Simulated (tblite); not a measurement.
# C$_{4}$H$_{12}$AlN: geometry relaxation (part 1 of 2)

C$_{4}$H$_{12}$AlN, computed with GFN2-xTB geometry optimisation, gas phase (tblite 0.8.0).

It belongs to a series of runs on one base structure; here: constitutional isomer.

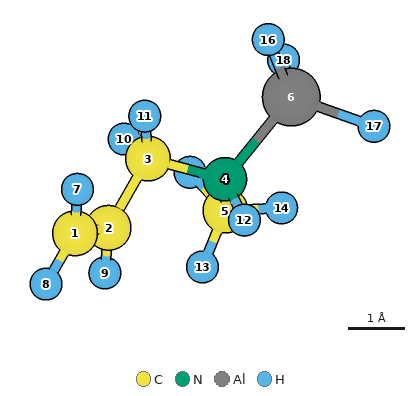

The input geometry (ball-and-stick view, seen at a tilt; atoms are numbered from 1 in the order of the input). Sticks mark near contacts. Bond lengths as drawn: Al–H 1.59 to 1.61 Å, Al–N 1.91 Å, C–C 1.35 to 1.48 Å, C–H 1.07 to 1.12 Å, C–N 1.46 to 1.48 Å and H–N 1.03 Å.

Results in brief

| quantity | value |
| --- | --- |
| outcome | converged |
| total energy | −507.8854 eV |
| hardware | 1 CPU thread, shared host |
| wall time | 0.56 s |
| peak memory | 0.18 GiB |

Input file
```
{"job": {"kind": "relax", "xc": "GFN2-xTB", "basis": "xTB"}, "charge": 0, "multiplicity": 1}
C      2.885100     0.092800     0.239200
C      1.710700    -0.565100     0.256000
C      0.503300     0.103700     0.801000
N     -0.478000     0.138100    -0.283000
C     -1.067800    -1.216000    -0.318700
Al    -1.946800     1.312400     0.039000
H      2.965200     1.103300     0.584200
H      3.750600    -0.424700    -0.149700
H      1.658600    -1.590700    -0.091900
H      0.094300    -0.561900     1.594400
H      0.711000     1.123800     1.169500
H     -0.064800     0.295200    -1.209800
H     -0.370900    -1.924500    -0.789000
H     -2.042800    -1.176700    -0.818100
H     -1.249600    -1.481300     0.753900
H     -1.383400     2.644600     0.734100
H     -2.706200     1.587000    -1.330200
H     -2.977300     0.546300     1.013200
```

The first line tells a small driver script what to run in tblite; the rest is the geometry in Å.

Run as:
```bash
OMP_NUM_THREADS=1 python <driver script> task.json out
```

Log
```
step      E/eV     max force
  0    -507.16248    2.763
  1    -507.34671    2.285
  2    -507.52713    0.955
  3    -507.62518    0.558
  4    -507.66704    0.405
  5    -507.70230    0.467
  6    -507.72731    0.505
  7    -507.75534    0.445
  8    -507.77749    0.372
  9    -507.79417    0.242
 10    -507.80769    0.257
 11    -507.82062    0.266
 12    -507.83227    0.250
 13    -507.84032    0.174
 14    -507.84452    0.120
 15    -507.84665    0.096
 16    -507.84799    0.093
 17    -507.84928    0.092
 18    -507.85070    0.093
 19    -507.85206    0.078
 20    -507.85319    0.074
 21    -507.85411    0.069
 22    -507.85497    0.067
 23    -507.85581    0.079
 24    -507.85663    0.071
 25    -507.85738    0.065
 26    -507.85801    0.050
 27    -507.85847    0.044
 28    -507.85878    0.042
 29    -507.85902    0.040
 30    -507.85927    0.034
 31    -507.85955    0.042
 32    -507.85988    0.058
 33    -507.86025    0.061
 34    -507.86063    0.056
 35    -507.86102    0.050
 36    -507.86139    0.054
 37    -507.86177    0.061
 38    -507.86221    0.068
 39    -507.86285    0.077
 40    -507.86373    0.089
 41    -507.86476    0.095
 42    -507.86572    0.082
 43    -507.86647    0.062
 44    -507.86705    0.050
 45    -507.86755    0.054
 46    -507.86800    0.048
 47    -507.86841    0.060
 48    -507.86882    0.065
 49    -507.86924    0.052
 50    -507.86961    0.049
 51    -507.86991    0.039
 52    -507.87017    0.048
 53    -507.87046    0.046
 54    -507.87077    0.041
 55    -507.87108    0.042
 56    -507.87139    0.043
 57    -507.87177    0.061
 58    -507.87224    0.058
 59    -507.87270    0.055
 60    -507.87302    0.043
 61    -507.87325    0.053
 62    -507.87353    0.071
 63    -507.87394    0.075
 64    -507.87443    0.069
 65    -507.87487    0.059
 66    -507.87526    0.051
 67    -507.87567    0.050
 68    -507.87618    0.064
 69    -507.87678    0.092
 70    -507.87748    0.090
 71    -507.87815    0.053
 72    -507.87870    0.051
 73    -507.87913    0.046
 74    -507.87953    0.055
 75    -507.88001    0.050
 76    -507.88051    0.057
 77    -507.88087    0.060
 78    -507.88129    0.051
 79    -507.88159    0.035
 80    -507.88180    0.035
 81    -507.88207    0.038
 82    -507.88229    0.043
 83    -507.88251    0.042
 84    -507.88273    0.039
 85    -507.88295    0.036
 86    -507.88309    0.028
 87    -507.88318    0.023
 88    -507.88326    0.019
 89    -507.88334    0.023
 90    -507.88340    0.016
 91    -507.88343    0.014
 92    -507.88345    0.012
 93    -507.88347    0.014
 94    -507.88351    0.019
 95    -507.88356    0.022
 96    -507.88362    0.023
 97    -507.88369    0.021
 98    -507.88380    0.023
 99    -507.88393    0.031
100    -507.88409    0.026
101    -507.88424    0.025
102    -507.88438    0.032
103    -507.88453    0.031
104    -507.88467    0.033
105    -507.88480    0.024
106    -507.88490    0.020
107    -507.88497    0.018
108    -507.88502    0.020
109    -507.88506    0.021
110    -507.88511    0.020
111    -507.88518    0.022
112    -507.88526    0.021
113    -507.88531    0.012
114    -507.88535    0.012
115    -507.88537    0.012
116    -507.88539    0.009
```

Trajectory as extended XYZ (Å, eV, eV/Å), 12 of the 117 frames kept, from step=0 to step=116
```
18
Properties=species:S:1:pos:R:3:forces:R:3 step=0 energy=-507.16248
C     2.8851    0.0928    0.2392   -0.9860  -1.3900  -0.3910
C     1.7107   -0.5651    0.2560    2.2090   1.0960   0.4640
C     0.5033    0.1037    0.8010    0.2510  -0.3180  -0.1270
N    -0.4780    0.1381   -0.2830   -0.4450  -1.2430   0.0030
C    -1.0678   -1.2160   -0.3187   -0.2450   0.0870   0.3890
Al   -1.9468    1.3124    0.0390   -2.1300   1.6040   0.7260
H     2.9652    1.1033    0.5842    0.1430   0.0480   0.0320
H     3.7506   -0.4247   -0.1497    0.0850   0.3670   0.0790
H     1.6586   -1.5907   -0.0919   -0.0930   0.2240   0.1040
H     0.0943   -0.5619    1.5944    0.1560   0.9340  -0.0720
H     0.7110    1.1238    1.1695   -0.1030  -0.3900  -0.0680
H    -0.0648    0.2952   -1.2098    0.2510   0.1590   0.3810
H    -0.3709   -1.9245   -0.7890   -0.4910   0.0130   0.1060
H    -2.0428   -1.1767   -0.8181    0.2030  -0.1190  -0.1160
H    -1.2496   -1.4813    0.7539   -0.1420  -0.1730  -1.0560
H    -1.3834    2.6446    0.7341    0.3530  -0.4100  -0.2030
H    -2.7062    1.5870   -1.3302    0.4990  -0.3000  -0.1580
H    -2.9773    0.5463    1.0132    0.4850  -0.1900  -0.0940
18
Properties=species:S:1:pos:R:3:forces:R:3 step=11 energy=-507.82062
C     2.9511    0.0818    0.2275   -0.0240   0.0450   0.0010
C     1.7871   -0.5360    0.2942    0.0620   0.0090   0.0980
C     0.5279    0.1014    0.8031   -0.0380  -0.0090  -0.0240
N    -0.5462    0.0656   -0.1992   -0.0370   0.2200   0.0290
C    -1.1448   -1.2528   -0.3501    0.0480   0.0390  -0.0220
Al   -2.0955    1.3959    0.1032   -0.0740   0.0460   0.0340
H     3.0688    1.0927    0.5666   -0.0430   0.1990   0.0690
H     3.8455   -0.3714   -0.1571   -0.0010  -0.1770  -0.0360
H     1.6949   -1.5591   -0.0426   -0.0090  -0.0380  -0.0070
H     0.1417   -0.4159    1.6880    0.1370   0.0290   0.0220
H     0.7085    1.1489    1.0762   -0.0390  -0.0910  -0.0660
H    -0.1315    0.3574   -1.0859   -0.0980  -0.0420  -0.0510
H    -0.4854   -1.9663   -0.8343    0.1550  -0.1520  -0.1250
H    -2.0640   -1.1750   -0.9287   -0.0780   0.1380  -0.0480
H    -1.3992   -1.6197    0.6390   -0.1140  -0.0730   0.0840
H    -1.2979    2.6271    0.7100   -0.0430  -0.1510  -0.0850
H    -2.6103    1.5310   -1.4056    0.1290  -0.1160   0.2020
H    -2.9594    0.5008    1.0898    0.0690   0.1220  -0.0750
18
Properties=species:S:1:pos:R:3:forces:R:3 step=21 energy=-507.85411
C     2.9580    0.0950    0.2350    0.0110   0.0150  -0.0300
C     1.7954   -0.5239    0.2990    0.0380  -0.0320   0.0270
C     0.5340    0.1072    0.7994   -0.0210  -0.0090  -0.0080
N    -0.5618    0.0581   -0.1731   -0.0440   0.0170  -0.0240
C    -1.1587   -1.2559   -0.3683   -0.0030  -0.0100   0.0060
Al   -2.0947    1.3843    0.1327    0.0130  -0.0170  -0.0270
H     3.0724    1.1152    0.5580    0.0140   0.0410  -0.0020
H     3.8389   -0.3960   -0.1388    0.0470   0.0080   0.0160
H     1.7176   -1.5536   -0.0203   -0.0450  -0.0500  -0.0170
H     0.1944   -0.3930    1.7112   -0.0380  -0.0090   0.0010
H     0.7035    1.1616    1.0392    0.0100  -0.0050   0.0110
H    -0.1925    0.3640   -1.0744    0.0370   0.0520   0.0000
H    -0.4926   -1.9662   -0.8633    0.0090   0.0180  -0.0300
H    -2.0613   -1.1216   -0.9694    0.0050  -0.0230   0.0040
H    -1.4551   -1.6599    0.5981   -0.0210   0.0180   0.0170
H    -1.2756    2.6049    0.6890   -0.0080  -0.0100   0.0000
H    -2.5553    1.4489   -1.3790   -0.0010  -0.0440   0.0270
H    -2.9751    0.5370    1.1191   -0.0040   0.0410   0.0290
18
Properties=species:S:1:pos:R:3:forces:R:3 step=32 energy=-507.85988
C     2.9572    0.0926    0.2348    0.0020   0.0250  -0.0160
C     1.7977   -0.5334    0.3040    0.0000  -0.0150  -0.0130
C     0.5324    0.1013    0.7967    0.0120  -0.0060   0.0050
N    -0.5613    0.0688   -0.1791    0.0320  -0.0460  -0.0130
C    -1.1560   -1.2453   -0.3829   -0.0070  -0.0160   0.0100
Al   -2.0952    1.3759    0.1422   -0.0210   0.0150  -0.0180
H     3.0601    1.1205    0.5403    0.0040   0.0120   0.0170
H     3.8511   -0.3905   -0.1210   -0.0180  -0.0110   0.0000
H     1.7172   -1.5655   -0.0096   -0.0010  -0.0290   0.0150
H     0.1800   -0.4038    1.7011   -0.0050  -0.0060   0.0100
H     0.7110    1.1513    1.0473   -0.0070   0.0130   0.0120
H    -0.1870    0.3901   -1.0735    0.0030   0.0100  -0.0060
H    -0.4876   -1.9550   -0.8778   -0.0110   0.0420  -0.0060
H    -2.0608   -1.1178   -0.9826    0.0290   0.0120  -0.0060
H    -1.4544   -1.6463    0.5847   -0.0060  -0.0100   0.0020
H    -1.2709    2.5997    0.6769    0.0090   0.0230  -0.0210
H    -2.5582    1.3798   -1.3695   -0.0220   0.0010   0.0080
H    -2.9840    0.5838    1.1621    0.0080  -0.0140   0.0200
18
Properties=species:S:1:pos:R:3:forces:R:3 step=42 energy=-507.86572
C     2.9488    0.0909    0.2308   -0.0040  -0.0010   0.0290
C     1.8002   -0.5526    0.3270   -0.0120  -0.0080   0.0290
C     0.5307    0.0817    0.8148    0.0100   0.0220   0.0060
N    -0.5533    0.0803   -0.1732    0.0430  -0.0650  -0.0250
C    -1.1441   -1.2282   -0.4121   -0.0400  -0.0310  -0.0180
Al   -2.1049    1.3757    0.1464   -0.0040   0.0150  -0.0310
H     3.0417    1.1231    0.5267   -0.0120   0.0120  -0.0430
H     3.8468   -0.3850   -0.1251   -0.0220  -0.0120   0.0150
H     1.7366   -1.5979    0.0542   -0.0220   0.0110  -0.0350
H     0.1594   -0.4364    1.7047    0.0190   0.0170  -0.0030
H     0.7158    1.1261    1.0800   -0.0040   0.0340   0.0500
H    -0.1677    0.4159   -1.0577    0.0030   0.0350   0.0060
H    -0.4721   -1.9220   -0.9232   -0.0010   0.0130   0.0240
H    -2.0407   -1.0824   -1.0171   -0.0330  -0.0050  -0.0400
H    -1.4567   -1.6529    0.5407    0.0240  -0.0190   0.0050
H    -1.2686    2.6370    0.5640    0.0170   0.0050  -0.0010
H    -2.6518    1.3086   -1.3375    0.0090  -0.0060   0.0310
H    -2.9291    0.6244    1.2507    0.0320  -0.0150   0.0020
18
Properties=species:S:1:pos:R:3:forces:R:3 step=53 energy=-507.87046
C     2.9344    0.0902    0.2319   -0.0120  -0.0080   0.0110
C     1.7901   -0.5569    0.3519    0.0100   0.0010   0.0030
C     0.5191    0.0761    0.8353    0.0160   0.0010   0.0030
N    -0.5483    0.0811   -0.1711    0.0030   0.0280   0.0070
C    -1.1352   -1.2233   -0.4421   -0.0060   0.0020  -0.0040
Al   -2.0949    1.3781    0.1471    0.0040   0.0020   0.0170
H     3.0216    1.1331    0.4890    0.0050  -0.0050   0.0060
H     3.8318   -0.3959   -0.1116   -0.0170   0.0160  -0.0120
H     1.7276   -1.6047    0.0887   -0.0080  -0.0050   0.0170
H     0.1423   -0.4522    1.7165   -0.0200   0.0000  -0.0210
H     0.7014    1.1167    1.1224   -0.0230   0.0070  -0.0200
H    -0.1492    0.4422   -1.0392    0.0030  -0.0110  -0.0200
H    -0.4603   -1.9068   -0.9600    0.0440  -0.0070  -0.0030
H    -2.0259   -1.0668   -1.0527   -0.0370  -0.0010  -0.0280
H    -1.4528   -1.6677    0.4989    0.0020  -0.0180   0.0280
H    -1.2511    2.6642    0.4714    0.0100  -0.0120   0.0050
H    -2.7184    1.2569   -1.2981    0.0100   0.0060  -0.0020
H    -2.8409    0.6420    1.3157    0.0160   0.0040   0.0130
```

Hardware: one thread of Arm Neoverse V2. The machine was shared with other jobs.
